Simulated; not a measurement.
**C2H4: ladder of methods at one geometry in Python**

How do the methods compare on C2H4, in result and in cost? A script is to give a ladder of methods at one geometry; the system is C2H4. SMILES: C=C.

Computed with the Python package of the program. The levels of theory stand in the script.

## (1) The structure

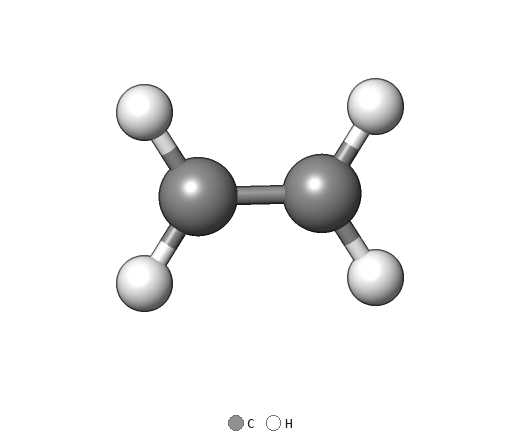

The starting structure, viewed from a chosen angle; carbon grey, hydrogen white.

No structure file is read: the coordinates are typed or built in the script.

## (2) Script

run_methods.py

```python
import dft as az

params = {
    "basis": "def2-SVP",
}


def main() -> None:
    geometry_ang = [
        ("C", (-0.08688, -0.63679, -0.14222)),
        ("C", (0.08665, 0.63672, 0.14216)),
        ("H", (0.03118, -1.40901, 0.6004)),
        ("H", (-0.35624, -0.96985, -1.13123)),
        ("H", (-0.02925, 1.40908, -0.60062)),
        ("H", (0.35454, 0.96985, 1.13152)),
    ]
    molecule = az.Crystal.molecule()
    for symbol, xyz in geometry_ang:
        molecule = molecule.atom(symbol, xyz)

    base = molecule.calculation().basis(gaussian=params["basis"])

    methods = ["mp2", "ccsd", "ccsd_t"]
    reports = [base.correlation(m).run(threads=1, backend="cpu").report for m in methods]
    print(f"Hartree-Fock reference {reports[0]['reference_energy_ev'] / 27.211386246:.6f} Ha")
    best = reports[-1]["free_energy_ev"] - reports[-1]["reference_energy_ev"]
    for method, each in zip(methods, reports):
        gained = each["free_energy_ev"] - each["reference_energy_ev"]
        print(f"{method:8s} total {each['free_energy_ev'] / 27.211386246:.6f} Ha  correlation {gained:9.4f} eV  ({100 * gained / best:.1f} % of the last)")


if __name__ == "__main__":
    main()
```

## (3) The run

Run with:

```sh
python run_methods.py
```

Standard output:

```text
Hartree-Fock reference -77.977852 Ha
mp2      total -78.251263 Ha  correlation   -7.4399 eV  (87.4 % of the last)
ccsd     total -78.280922 Ha  correlation   -8.2470 eV  (96.9 % of the last)
ccsd_t   total -78.290609 Ha  correlation   -8.5105 eV  (100.0 % of the last)
```

Run time: 1.7 s. Hardware: 1 thread of Arm Neoverse V1, shared host; peak memory 0.17 GiB.

Lines on the test bed's own set-up are left out of the output.

## (4) The engine's runs

One row for each of the 3 runs:

```csv
run,method,energy (eV),iterations in all,CPU time (s)
1,mp2,-2129.3253,11,0.19
2,ccsd,-2130.1324,16,0.45
3,ccsd_t,-2130.3960,16,0.51
```

Correlation energies (total less mean field):

```csv
method,correlation (eV),share of the last,miss against the last (eV),CPU time (s)
mp2,-7.440,87.4 %,+1.071,0.19
ccsd,-8.247,96.9 %,+0.264,0.45
ccsd_t,-8.511,100.0 %,+0.000,0.51
```

## (5) What came out

| quantity | value |
| --- | --- |
| runs compared | 3 |
| correlation energy, last run | -8.511 eV |

In words: mp2 catches 87 % of the correlation energy of ccsd_t. The geometry is a force-field or estimated start, not a minimum of this method, and the basis set is short of its limit. A lower total doesn't mark the better method: functionals have no common bound, and MP2 and coupled cluster aren't variational. Inner cores stay frozen, so this is valence correlation.
